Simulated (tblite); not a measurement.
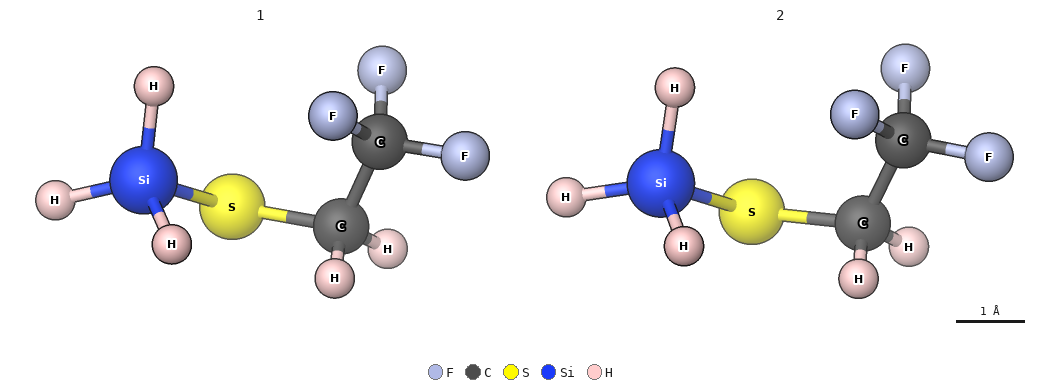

Two geometries of C2H5F3SSi, drawn at one scale. One is the start of a relaxation, the other its converged end. The picture is a ball-and-stick view, seen at a tilt.

These are results of tblite 0.8.0, GFN2-xTB geometry optimisation, gas phase, not measurements. 

> Which one is relaxed?

Structure 1 is the relaxed one. An H atom moves most after the best rigid fit: 0.16 Å. Largest moves by element: H 0.16 Å, Si 0.08 Å, S 0.07 Å, C 0.06 Å, F 0.06 Å. Near-neighbour distances that change, for instance: H–Si 1.489 → 1.454 Å, C–F 1.359 → 1.333 Å, C–H 1.104 → 1.090 Å, C–S 1.830 → 1.820 Å. Among the angles between lasting bonds that change: S–Si–H 108.9° → 101.5°, C–C–S 117.8° → 112.8°, H–C–H 106.7° → 110.1°. After 42 geometry steps the energy has fallen by 0.114 eV. Cost: 0.82 s on 1 thread of Intel(R) Xeon(R) Processor @ 2.50GHz, with other jobs on the host.
